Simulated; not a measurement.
## Electronic structure of CH4OS2W in real space

```xyz
9

C    -1.2989   -0.0381    0.1389
O     1.6635   -0.6957    1.1916
S     1.0965   -0.5843   -2.1292
S     1.0583    2.3049   -0.1468
W     0.7573    0.1966   -0.1795
H    -1.5498    0.3671    1.1339
H    -1.5517   -1.1111    0.0989
H    -1.8915    0.4952   -0.6202
H     2.2022   -1.4940    1.1351
```

Geometry: PBE0-D4/def2-SVP; core potentials replace the inner electrons of W.

Theory: isolated molecule in a Gaussian basis; Kohn-Sham density functional theory, functional PBE0.

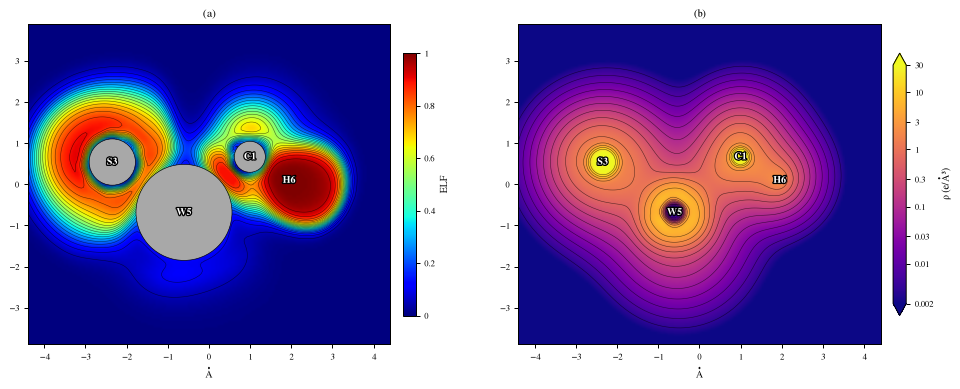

Figure 1. (a) electron localisation function; (b) electron density on the plane of atoms C1, W5 and S3. Grey discs cover the atomic cores in the ELF map.

Read the bonding off the picture.

Answer. The plane passes through C, S, W and H nuclei.
C–W (2.09 Å): ρ at the midpoint is about 0.96 e/Å³; the ELF peaks at about 0.90 in the valence shell of C, 0.6 Å from its nucleus, and is about 0.55 at the midpoint.
W–S (2.13 Å): the density is about 1.1 e/Å³ at the midpoint; the ELF peaks at about 0.80 in the valence shell of S, 0.8 Å from its nucleus, and is about 0.50 at the midpoint.
C–H (1.10 Å): ρ at the midpoint is about 1.9 e/Å³; the ELF climbs to about 1 towards the hydrogen, as it does in any bond to H: a covalent bond by its length.

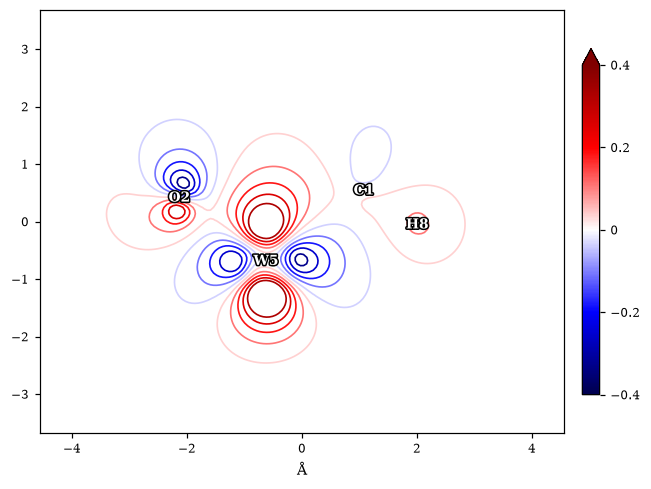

Figure 2. One frontier orbital on the plane of atoms W5, C1 and H8 (values in Å⁻³ᐟ²; the overall sign is arbitrary).

Which orbital is it: HOMO or LUMO?

Answer. The LUMO, at −2.62 eV. It lies mainly on W5 (about 50 %), S4 (about 25 %) and S3 (about 15 %).

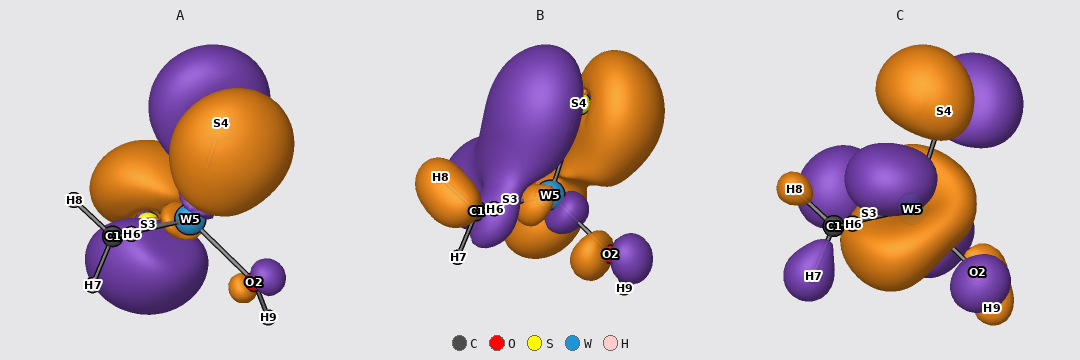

Figure 3. Three frontier orbitals at ±0.08 Å⁻³ᐟ² (orange and purple are the two phases), in no order.

Order the three orbitals by energy and name them.

Answer. B is the HOMO−1 (−8.01 eV). It lies mainly on S4 (about 55 %), S3 (about 20 %) and W5 (about 15 %); largely a combination of lone pairs on S4 and S3. A is the HOMO (−7.19 eV). It lies mainly on S4 (about 50 %), S3 (about 40 %) and W5 (about 10 %); largely a combination of lone pairs on S4 and S3. C is the LUMO (−2.62 eV). It lies mainly on W5 (about 50 %), S4 (about 25 %) and S3 (about 15 %).

What is the HOMO–LUMO gap?

Answer. 4.57 eV between the orbital energies.

Run time: the run behind this (9 atoms in its input) took 17 s on 2 threads of Arm Neoverse V1. Command: `dft run input.yaml --threads 2 --pin off --max-ram 5220MiB --events-out events.jsonl --progress --plain --runs-dir runs`. The host was shared with other jobs. The program was a development build.
